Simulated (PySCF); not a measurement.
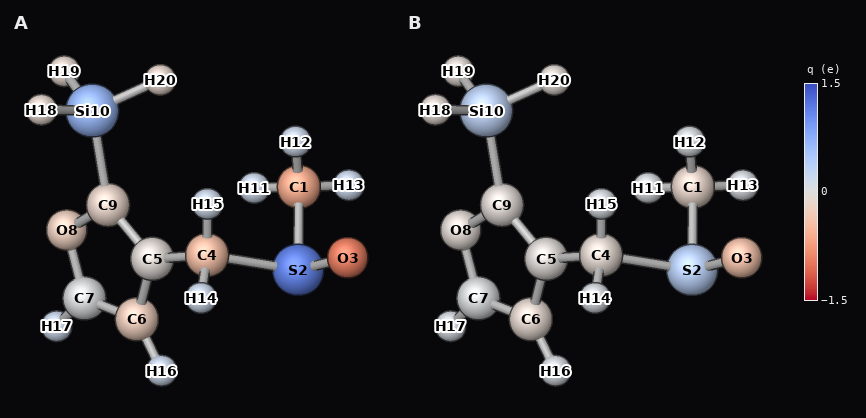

Atomic charges of one calculation by 2 schemes, on one colour scale. The computed structure is the end point of a GFN2-xTB optimisation. No frequency run is at hand to confirm it as a minimum. Method: PBE0/pcSseg-1 (PySCF 2.14.0).

Question: The schemes are Hirshfeld, IAO. Which panel shows which?

Answer: A IAO, B Hirshfeld.

List the charges (e), one line for each set of equivalent atoms.

```
atom    IAO  Hirshfeld
  C1  −0.58      −0.14
  S2   1.09       0.34
  O3  −0.91      −0.37
  C4  −0.41      −0.08
  C5  −0.05      −0.04
  C6  −0.24      −0.09
  C7   0.02       0.02
  O8  −0.22      −0.06
  C9  −0.14      −0.05
Si10   0.61       0.31
 H11   0.16       0.04
 H12   0.16       0.05
 H13   0.17       0.05
 H14   0.17       0.05
 H15   0.16       0.05
 H16   0.17       0.06
 H17   0.18       0.07
 H18  −0.11      −0.07
 H19  −0.10      −0.07
 H20  −0.12      −0.07
```

The geometry is semi-empirical. Around Si such bond lengths and angles can be off by a tenth of an ångström or more and by several degrees, and values that hang on the shape move with them.

Cost: the PBE0/pcSseg-1 NMR shielding run behind this (20 atoms in its input) took 64 s on one thread of Arm Neoverse V1, with a peak memory of 0.99 GiB. The host was shared with other jobs, which can slow a run.
